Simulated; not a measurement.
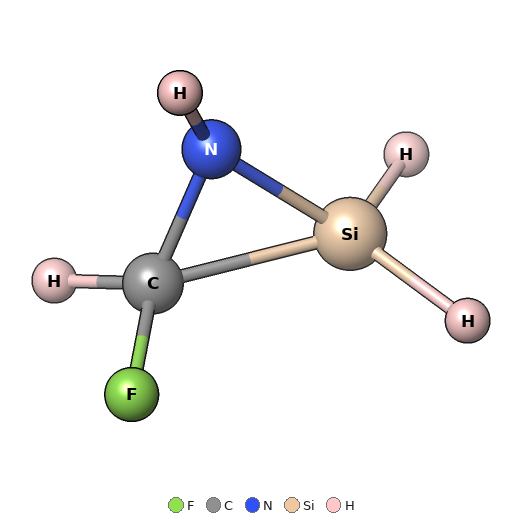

Distant atoms are faded towards the background colour. Computed geometry: PBE-D4/def2-SVP optimisation. No frequency run is at hand to confirm it as a minimum.

> Which symmetry elements does this geometry have?

It has no symmetry element but the identity, so the point group is C1. The group has 1 operation. The geometry is chiral, and symmetry allows a dipole moment.

Cost: the calculation behind this (8 atoms in its input) took 16 s on 2 threads of Arm Neoverse V1. The host was shared, so the time is rough. The program was a development build.
